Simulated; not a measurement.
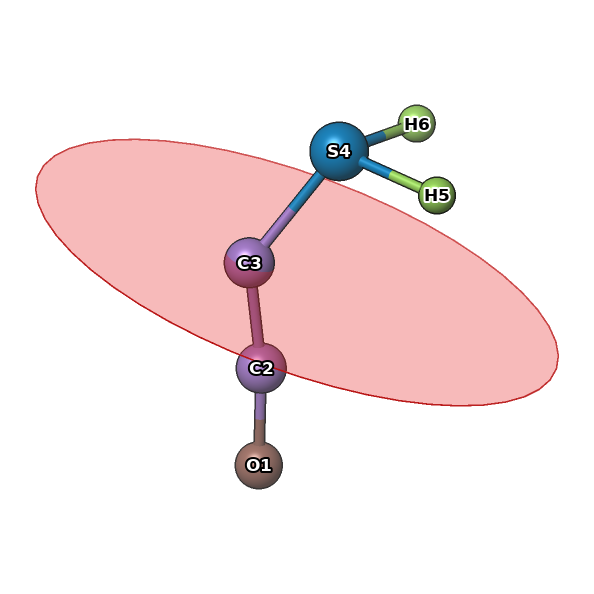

A disc through the centre of mass is drawn in. Distant atoms are faded towards the background colour. The computed structure is the end point of a PBE0-D4/def2-TZVP optimisation. No frequency run is at hand to confirm it as a minimum.

Q: Is the plane of the disc a mirror plane of the structure?

A: No. The point group is Cs, with 1 mirror plane, and this plane isn't one of its mirror planes.

Time and hardware: the PBE0-D4/def2-TZVP run behind this (6 atoms in its input) took 14 s on 2 threads of Intel Xeon 6975P-C. The host was shared with other jobs. The program was a development build.
